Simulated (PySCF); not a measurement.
## Geometry relaxation, with input and output: C₃H₇F

- system: C₃H₇F (1-Fluoropropane), SMILES CCCF
- method: PBE0-D3(BJ)/def2-TZVP geometry optimisation, gas phase (PySCF 2.14.0)

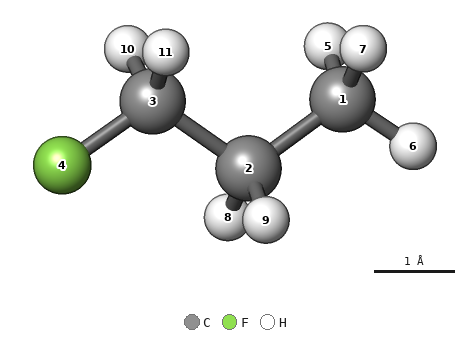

Fig. 1: The structure as given in the input (ball-and-stick view, seen at a tilt; atoms are numbered from 1 in the order of the input).

**Input file**
```
{"job": {"xc": "PBE0", "basis": "def2-TZVP", "d3": "d3bj", "grid": 2, "shake": 0.01, "kind": "geom"}, "charge": 0, "multiplicity": 1}
C     -1.210180    -0.023800     0.444150
C     -0.020220    -0.536140    -0.307550
C      1.144130     0.419220    -0.184020
F      2.288630    -0.066570    -0.857040
H     -1.012850     0.113160     1.487870
H     -2.070070    -0.680420     0.335680
H     -1.519810     0.967090     0.043050
H      0.289660    -1.500430     0.088800
H     -0.250260    -0.654680    -1.344610
H      1.469030     0.538340     0.879150
H      0.930060     1.398400    -0.601140
```

The first line tells a small driver script what to run in PySCF; the rest is the geometry in Å.

Launched with:
```bash
OMP_NUM_THREADS=1 python <driver script> task.json out
```

**The program's output**
```
step   0  E = -218.21995151  max force = 0.022133
step   1  E = -218.22148434  max force = 0.005929
step   2  E = -218.22211959  max force = 0.003082
step   3  E = -218.22228722  max force = 0.001221
step   4  E = -218.22235844  max force = 0.000685
step   5  E = -218.22241548  max force = 0.001472
step   6  E = -218.22245219  max force = 0.001072
step   7  E = -218.22246022  max force = 0.000296
optimisation converged
```

**Trajectory as extended XYZ (Å, eV, eV/Å), 8 frames, from step=0 to step=7**
```
11
Properties=species:S:1:pos:R:3:forces:R:3 step=0 energy=-5938.06734
C    -1.2102   -0.0238    0.4441   -0.7604   0.9170  -0.7784
C    -0.0202   -0.5361   -0.3075    0.8450   0.2047   0.5429
C     1.1441    0.4192   -0.1840    1.1381  -0.4689   0.5930
F     2.2886   -0.0666   -0.8570   -0.7820   0.1706   0.2201
H    -1.0129    0.1132    1.4879    0.1607   0.0050   0.7495
H    -2.0701   -0.6804    0.3357   -0.0666  -0.1340   0.0402
H    -1.5198    0.9671    0.0430    0.1091  -0.4750   0.2298
H     0.2897   -1.5004    0.0888    0.0659  -0.2272  -0.0280
H    -0.2503   -0.6547   -1.3446   -0.1924  -0.1941  -0.8264
H     1.4690    0.5383    0.8791   -0.3845  -0.0115  -0.6323
H     0.9301    1.3984   -0.6011   -0.1332   0.2133  -0.1103
11
Properties=species:S:1:pos:R:3:forces:R:3 step=1 energy=-5938.10905
C    -1.1680    0.0117    0.6077   -0.0374   0.0939   0.0172
C    -0.0391   -0.5179   -0.2553    0.0009  -0.0019  -0.0810
C     1.1604    0.3943   -0.3212   -0.2058   0.1101  -0.3049
F     1.9968   -0.0694   -1.3206    0.2979  -0.0335  -0.0395
H    -0.8760    0.1394    1.6528    0.0452  -0.0343   0.0058
H    -2.0211   -0.6671    0.5799   -0.0121  -0.0316   0.0490
H    -1.5181    0.9825    0.2444    0.0249  -0.0018   0.0050
H     0.2930   -1.5029    0.0856   -0.0675  -0.0153   0.0056
H    -0.3930   -0.6387   -1.2876    0.0237  -0.0332   0.1258
H     1.7404    0.4301    0.6054   -0.0866  -0.0060   0.0621
H     0.8627    1.4118   -0.6087    0.0168  -0.0465   0.1549
11
Properties=species:S:1:pos:R:3:forces:R:3 step=2 energy=-5938.12633
C    -1.1598    0.0159    0.6054   -0.0039   0.0648   0.0162
C    -0.0471   -0.5244   -0.2738    0.0699  -0.0167  -0.1585
C     1.1497    0.3938   -0.3361    0.0408  -0.0584   0.0057
F     2.0491   -0.0577   -1.2925   -0.0864   0.0386   0.0748
H    -0.8375    0.1403    1.6424    0.0193  -0.0068   0.0025
H    -2.0177   -0.6588    0.6045    0.0149  -0.0057   0.0152
H    -1.5079    0.9892    0.2482    0.0044  -0.0034   0.0082
H     0.2763   -1.5093    0.0755    0.0011   0.0010  -0.0057
H    -0.4073   -0.6556   -1.2991   -0.0429  -0.0178   0.0192
H     1.6865    0.4273    0.6165   -0.0299   0.0356   0.0546
H     0.8535    1.4131   -0.6087    0.0127  -0.0313  -0.0322
11
Properties=species:S:1:pos:R:3:forces:R:3 step=3 energy=-5938.13090
C    -1.1505    0.0209    0.6017   -0.0121  -0.0089   0.0289
C    -0.0514   -0.5294   -0.2898    0.0231  -0.0102  -0.0522
C     1.1418    0.3909   -0.3351    0.0628  -0.0620   0.0308
F     2.0667   -0.0574   -1.2652   -0.0458   0.0148   0.0429
H    -0.8065    0.1413    1.6325    0.0003   0.0072  -0.0001
H    -2.0112   -0.6498    0.6185    0.0009   0.0074   0.0067
H    -1.4966    0.9968    0.2509   -0.0009  -0.0038  -0.0013
H     0.2682   -1.5141    0.0633    0.0135  -0.0042  -0.0079
H    -0.4185   -0.6654   -1.3112   -0.0260   0.0260  -0.0046
H     1.6490    0.4335    0.6346   -0.0172   0.0224   0.0081
H     0.8468    1.4064   -0.6177    0.0014   0.0114  -0.0514
11
Properties=species:S:1:pos:R:3:forces:R:3 step=4 energy=-5938.13283
C    -1.1463    0.0229    0.6022    0.0081  -0.0302   0.0152
C    -0.0551   -0.5301   -0.3001   -0.0106  -0.0116   0.0335
C     1.1394    0.3877   -0.3353    0.0202  -0.0019   0.0230
F     2.0815   -0.0685   -1.2406    0.0024  -0.0201   0.0045
H    -0.7898    0.1403    1.6293   -0.0038   0.0095  -0.0033
H    -2.0094   -0.6441    0.6292   -0.0002   0.0036  -0.0059
H    -1.4915    1.0007    0.2568   -0.0058   0.0026  -0.0051
H     0.2626   -1.5157    0.0524    0.0110  -0.0065  -0.0205
H    -0.4277   -0.6629   -1.3198   -0.0121   0.0352  -0.0053
H     1.6241    0.4437    0.6456   -0.0085   0.0125  -0.0055
H     0.8500    1.3997   -0.6373   -0.0005   0.0068  -0.0307
11
Properties=species:S:1:pos:R:3:forces:R:3 step=5 energy=-5938.13439
C    -1.1435    0.0241    0.6055    0.0183  -0.0270   0.0011
C    -0.0590   -0.5279   -0.3066   -0.0259  -0.0025   0.0757
C     1.1390    0.3850   -0.3368   -0.0237   0.0320   0.0071
F     2.0948   -0.0914   -1.2150    0.0359  -0.0289  -0.0188
H    -0.7784    0.1377    1.6300   -0.0056   0.0063  -0.0026
H    -2.0078   -0.6409    0.6371   -0.0032   0.0003  -0.0087
H    -1.4892    1.0039    0.2661   -0.0057   0.0021  -0.0040
H     0.2575   -1.5163    0.0397    0.0052  -0.0047  -0.0264
H    -0.4379   -0.6517   -1.3250   -0.0009   0.0231  -0.0049
H     1.6034    0.4591    0.6528    0.0016   0.0047  -0.0095
H     0.8589    1.3920   -0.6654    0.0038  -0.0054  -0.0090
11
Properties=species:S:1:pos:R:3:forces:R:3 step=6 energy=-5938.13538
C    -1.1424    0.0242    0.6112    0.0170  -0.0107  -0.0062
C    -0.0623   -0.5241   -0.3080   -0.0178   0.0091   0.0551
C     1.1402    0.3835   -0.3400   -0.0344   0.0312  -0.0021
F     2.1037   -0.1156   -1.1973    0.0333  -0.0204  -0.0199
H    -0.7743    0.1342    1.6349   -0.0030   0.0003  -0.0002
H    -2.0070   -0.6404    0.6418   -0.0030  -0.0013  -0.0045
H    -1.4897    1.0053    0.2767   -0.0023   0.0009  -0.0008
H     0.2541   -1.5159    0.0284   -0.0001  -0.0028  -0.0173
H    -0.4470   -0.6374   -1.3256    0.0030   0.0023  -0.0027
H     1.5930    0.4750    0.6534    0.0040  -0.0010  -0.0058
H     0.8697    1.3849   -0.6931    0.0031  -0.0075   0.0044
11
Properties=species:S:1:pos:R:3:forces:R:3 step=7 energy=-5938.13560
C    -1.1421    0.0238    0.6150    0.0066  -0.0010  -0.0033
C    -0.0635   -0.5220   -0.3063   -0.0039   0.0088   0.0151
C     1.1406    0.3837   -0.3428   -0.0152   0.0095  -0.0011
F     2.1042   -0.1246   -1.1962    0.0099  -0.0049  -0.0076
H    -0.7743    0.1321    1.6390   -0.0002  -0.0020   0.0009
H    -2.0065   -0.6412    0.6434   -0.0012  -0.0002  -0.0002
H    -1.4904    1.0053    0.2825    0.0003   0.0003   0.0015
H     0.2536   -1.5153    0.0245   -0.0002  -0.0014  -0.0052
H    -0.4507   -0.6319   -1.3234    0.0006  -0.0047  -0.0005
H     1.5938    0.4806    0.6498    0.0019  -0.0011  -0.0018
H     0.8732    1.3831   -0.7031    0.0014  -0.0033   0.0023
```

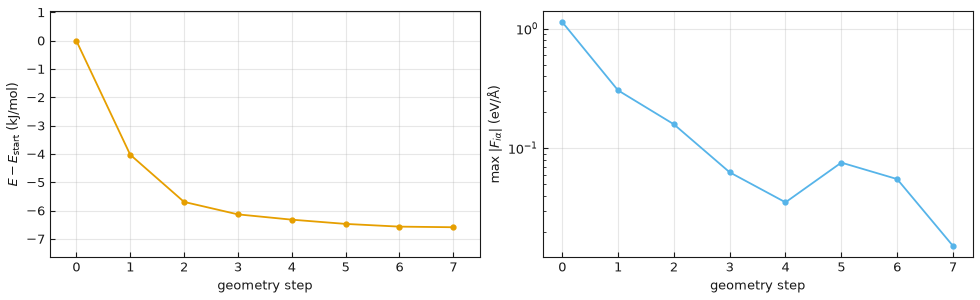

Fig. 2: Progress of the relaxation, step by step (steps are counted from 0).

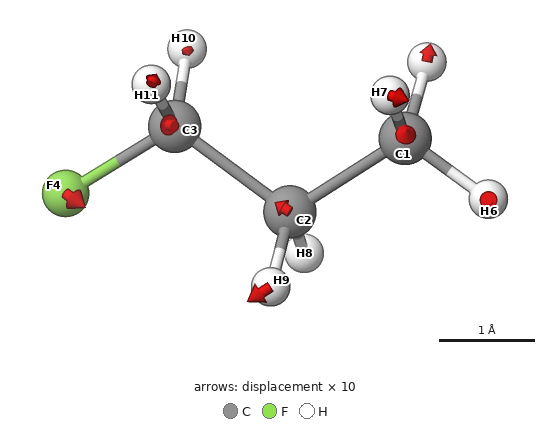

Fig. 3: The starting structure with the displacements as red arrows, magnified 10 times (ball-and-stick view, seen at a tilt). The two geometries are laid on each other by the best rigid fit. The energy falls by 6.59 kJ/mol in 7 geometry steps. Largest force component: 1.1 eV/Å at the start, 0.015 eV/Å at the end. The atom that moves furthest after the best rigid fit is H9 (0.030 Å). By element the largest moves are H 0.030 Å, F 0.030 Å, C 0.026 Å. Among the contacts that change: C3–F4 1.414 → 1.384 Å, C3–H10 1.118 → 1.095 Å, C1–H5 1.071 → 1.093 Å, C1–C2 1.498 → 1.520 Å. Among the angles that change: F4–C3–H10 104.7° → 107.6°. (Atoms are counted from 1 in the order of the input.)

**Summary**

```tsv
quantity	value
outcome	converged
total energy	−218.222460 hartree
dipole moment	1.91 D
point group	Cs
hardware	1 CPU thread, shared host
wall time	47 s
peak memory	0.73 GiB
```

Hardware used: one thread of Intel Xeon 6975P-C. The machine was shared with other jobs.
